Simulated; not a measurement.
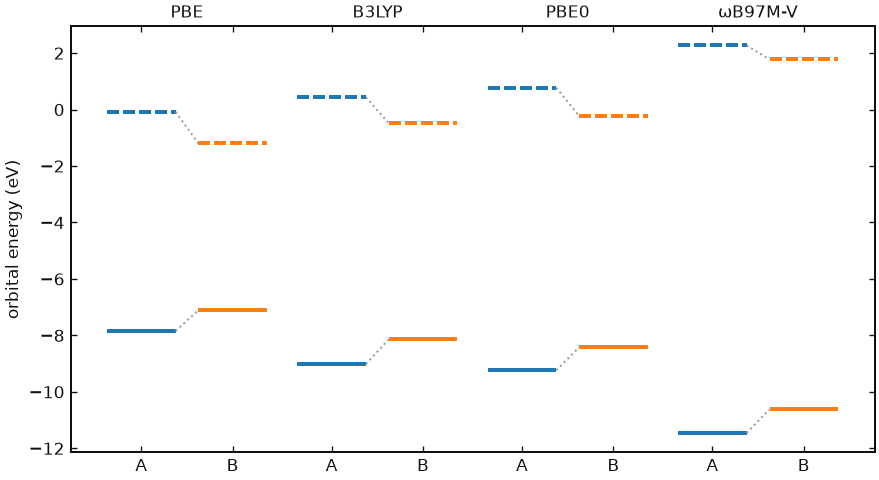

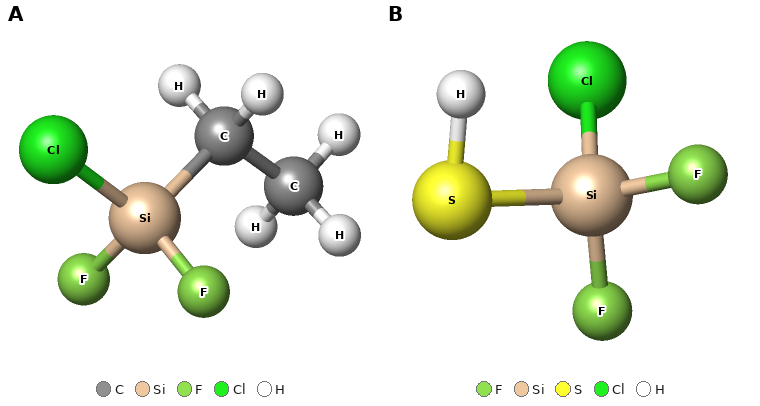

One change: A, C₂H₅ClF₂Si (SMILES CC[Si](F)(F)Cl), becomes B, SiHSClF₂ (SMILES F[Si](F)(S)Cl). C₂H₅ on Si is replaced by SH. HOMO (solid) and LUMO (dashed) computed in def2-TZVPP at PBE0-D4/def2-TZVP geometries, both minima by their frequencies, gas phase. Empty levels above zero depend strongly on the basis.

Question: What does the change do to HOMO and LUMO?

Answer: PBE: the HOMO rises by 0.73 eV, the LUMO falls by 1.12 eV, and the separation goes from 7.76 to 5.91 eV. B3LYP: the HOMO rises by 0.87 eV, the LUMO falls by 0.92 eV, and the separation goes from 9.45 to 7.66 eV. PBE0: the HOMO rises by 0.81 eV, the LUMO falls by 1.00 eV, and the separation goes from 10.01 to 8.19 eV. ωB97M-V: the HOMO rises by 0.85 eV, the LUMO falls by 0.50 eV, and the separation goes from 13.74 to 12.39 eV.

Question: Do the functionals agree on the effect?

Answer: They agree on the direction for both levels; the HOMO shift lies between 0.73 and 0.87 eV and the LUMO shift between −1.12 and −0.50 eV, while the separations themselves differ by up to 6.5 eV between functionals.

Note: one conformer of each flexible molecule.
